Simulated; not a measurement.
# Calculations on N

Part 1: Relaxation

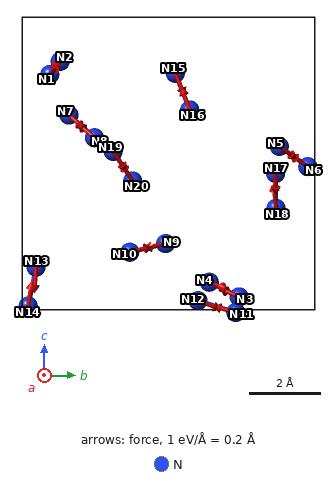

Starting geometry of an amorphous cell of composition N with the computed forces as red arrows. Style: ball-and-stick. Shown: the cell of the calculation, along the a axis.

The cell holds 10 N2. The run prepares the start of a later molecular dynamics calculation, from a guessed geometry.

These are results of DFT PBE-D3(BJ), scalar-relativistic, plane waves, PAW, not measurements.

Input
```yaml
crystal:
  lattice:
    - [8.339551, 0.0, 0.0]
    - [0.0, 8.339551, 0.0]
    - [0.0, 0.0, 8.339551]
  atoms:
    - { symbol: "N", position: [0.3340346, 0.0946042, 0.8043222] }
    - { symbol: "N", position: [0.2112859, 0.1301783, 0.8493393] }
    - { symbol: "N", position: [0.3175143, 0.7416841, 0.0442255] }
    - { symbol: "N", position: [0.2439188, 0.6395984, 0.0944403] }
    - { symbol: "N", position: [0.120432, 0.8790435, 0.558584] }
    - { symbol: "N", position: [0.0564544, 0.976357, 0.4893291] }
    - { symbol: "N", position: [0.7232641, 0.1600598, 0.6656999] }
    - { symbol: "N", position: [0.7922217, 0.2473447, 0.5883339] }
    - { symbol: "N", position: [0.6585929, 0.4902899, 0.2264535] }
    - { symbol: "N", position: [0.7085777, 0.3678759, 0.1968626] }
    - { symbol: "N", position: [0.9629741, 0.7302875, -0.0090163] }
    - { symbol: "N", position: [0.962737, 0.6010063, 0.0315501] }
    - { symbol: "N", position: [0.5510932, 0.0476277, 0.1458761] }
    - { symbol: "N", position: [0.5515683, 0.0208145, 0.01306] }
    - { symbol: "N", position: [0.6538339, 0.5235377, 0.8083034] }
    - { symbol: "N", position: [0.6713658, 0.5727674, 0.6832899] }
    - { symbol: "N", position: [0.4984042, 0.866388, 0.4662659] }
    - { symbol: "N", position: [0.434301, 0.8677744, 0.3469003] }
    - { symbol: "N", position: [0.290014, 0.3112007, 0.541552] }
    - { symbol: "N", position: [0.2297096, 0.3779513, 0.4402257] }
basis:
  ecutwfc: 420.0
kpoints:
  mp_grid: { grid: [1, 1, 1] }
hamiltonian:
  xc: pbe
  dispersion: d3bj
scf:
  occupations: { method: fermi_dirac, width: 0.02 }
  lower_state_search: "off"
relax:
  f_tol: 0.3
  max_steps: 15
  adjacent_minimum: "off"
```

Launched with:
```bash
dft run input.yaml --threads 1 --pin off --max-ram 3072MiB --backend cpu --events-out ev --progress --plain --runs-dir out
```

Q: What follows when this structure is relaxed?

A: It isn't relaxed: the largest force vector, on N4, is 4.11 eV/Å. The final displacements have little in common with the starting forces (cosine between the two patterns 0.18). After 11 accepted moves (16 points after the start) the energy has fallen by 1.489 eV per cell of the calculation. The largest force component goes from 3.8 to 0.18 eV/Å. The line search rejected the trial steps at points 6, 9, 14 of the run, counted from 0. 2 steps only repeated the SCF at the same geometry. The forces were under the threshold at step 12 (counted from 0), but the run went on from there. N6 moves most: 1.37 Å roughly along [−1 −2 −1]. The cell stays as it was. Near-neighbour distances that change, for instance: N11–N12 1.130 → 1.102 Å. The run took roughly 60 core-seconds on a shared host.

Limits of the set-up: the periodic images lie only 8.3 Å apart, so the values are limited by the cell's size.

Part 2: Dynamics

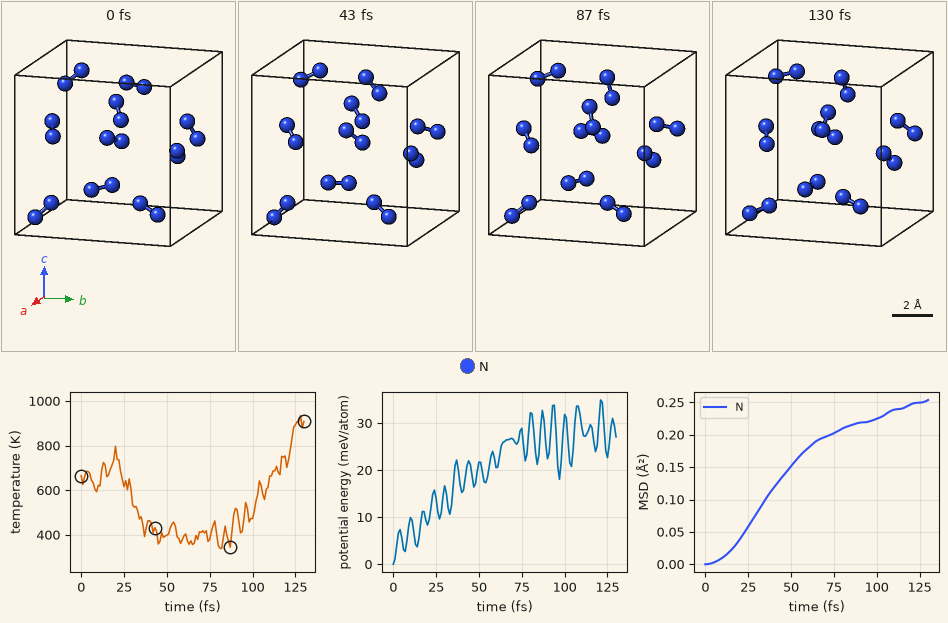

Molecular dynamics of a periodic cell with 10 N2 at 0.802 g/cm³, 130 fs long. Frames and the history of the run. The picture is a ball-and-stick view of the simulation cell, seen slightly off an axis.

Level of theory: DFT PBE-D3(BJ), scalar-relativistic, plane waves, PAW. Set-up: plane-wave cutoff 420 eV; k-point mesh 1 × 1 × 1; Fermi-Dirac smearing 0.02 eV; Langevin thermostat (NVT); set temperature 700 K; time step 1 fs; friction 0.02 per fs.

Q: What do the frames and curves show?

A: In the second half of the run the atoms are, in the root-mean-square, this far from where they began (common drift taken out): N 0.47 Å. The heavy atoms stay within a fraction of a molecule's size of their starting places; so short a run doesn't tell a liquid from a solid. The mean temperature in the second half is 558 K (standard deviation 175 K). The potential energy in the second half lies on average 27.4 meV per atom above the first frame.

Limits of the set-up: the periodic images lie only 8.3 Å apart, so the values are limited by the cell's size.

The run took of the order of 6 core-minutes on a shared host.

Part 3: Dynamics

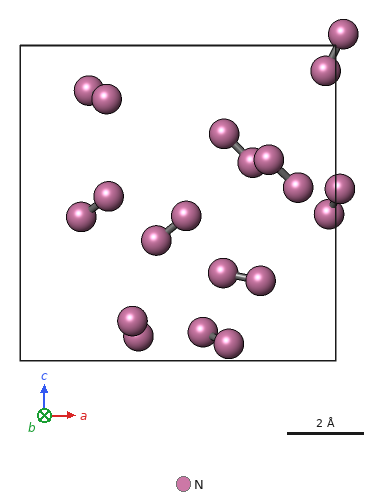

Starting frame of a dynamics run of a periodic cell with 10 N2 at 0.802 g/cm³. It starts from the last geometry of an earlier run, with fresh velocities. A ball-and-stick model of the simulation cell, seen along the b axis.

All numbers below come from an electronic-structure code, DFT PBE-D3(BJ), scalar-relativistic, plane waves, PAW.

The input:
```yaml
crystal:
  lattice:
    - [8.339551, 0.0, 0.0]
    - [0.0, 8.339551, 0.0]
    - [0.0, 0.0, 8.339551]
  atoms:
    - { symbol: "N", position: [0.26941223, 0.06818336, 0.82609803] }
    - { symbol: "N", position: [0.2136621, 0.18509692, 0.85301982] }
    - { symbol: "N", position: [0.37028952, 0.64597057, 0.0743807] }
    - { symbol: "N", position: [0.35141954, 0.52726779, 0.12211352] }
    - { symbol: "N", position: [0.00923821, 0.76474829, 0.54112304] }
    - { symbol: "N", position: [-0.02529067, 0.86397957, 0.46131341] }
    - { symbol: "N", position: [0.78384292, 0.1761561, 0.63367832] }
    - { symbol: "N", position: [0.87673607, 0.21133156, 0.54526526] }
    - { symbol: "N", position: [0.63901135, 0.459315, 0.27443314] }
    - { symbol: "N", position: [0.75758752, 0.41803338, 0.24962783] }
    - { symbol: "N", position: [0.96393544, 0.76098982, -0.08458065] }
    - { symbol: "N", position: [1.01989628, 0.74110895, 0.03204681] }
    - { symbol: "N", position: [0.57470765, 0.12628217, 0.0870458] }
    - { symbol: "N", position: [0.65696147, 0.02874784, 0.04982172] }
    - { symbol: "N", position: [0.64207073, 0.52752029, 0.71584467] }
    - { symbol: "N", position: [0.73272329, 0.5211683, 0.62446811] }
    - { symbol: "N", position: [0.5218777, 0.84520236, 0.45556474] }
    - { symbol: "N", position: [0.42701309, 0.88320669, 0.3776893] }
    - { symbol: "N", position: [0.27577022, 0.34702467, 0.51753519] }
    - { symbol: "N", position: [0.1890501, 0.42103916, 0.45243584] }
basis:
  ecutwfc: 420.0
kpoints:
  mp_grid: { grid: [1, 1, 1] }
hamiltonian:
  xc: pbe
  dispersion: d3bj
scf:
  occupations: { method: fermi_dirac, width: 0.02 }
  lower_state_search: "off"
md:
  timestep: 1
  n_steps: 180
  ensemble: nvt_langevin
  temperature: 700.0
  initial_velocities: maxwell_boltzmann
  seed: 184741
  friction: 0.02
```

Launched with:
```bash
dft run input.yaml --threads 1 --pin off --max-ram 3072MiB --backend cpu --events-out ev --progress --plain --runs-dir out
```

**Predict how the run goes.**

Over the second half the temperature averages 601 K (spread ±84 K). The potential energy still changes at the end, so equilibrium isn't shown. The potential energy in the second half lies on average 2.1 meV per atom above the first frame. In the second half of the run the atoms are, in the root-mean-square, this far from where they began (common drift taken out): N 0.65 Å. The heavy atoms stay within a fraction of a molecule's size of their starting places; so short a run doesn't tell a liquid from a solid.

Along the run (each row but the first and the last is the mean over the interval that it begins):

```
time (fs)  potential energy (meV/atom)  T (K)
      0.0                          0.0    665
     22.0                          6.3    538
     44.0                          8.1    724
     66.0                          7.8    493
     88.0                          4.8    571
    110.0                          5.3    611
    132.0                          1.0    569
    154.0                         -2.0    640
    176.0                         -5.5    636
```

The paths of the atoms:

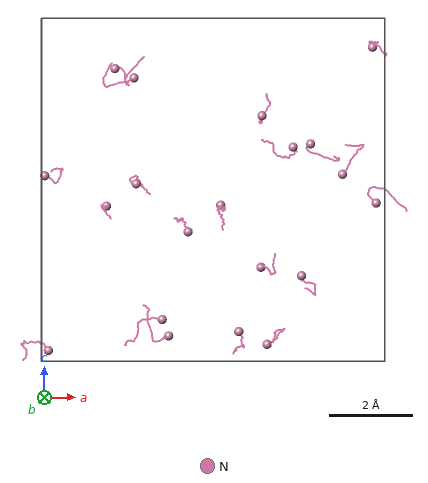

Limits of the set-up: the periodic images lie only 8.3 Å apart, so the values are limited by the cell's size.
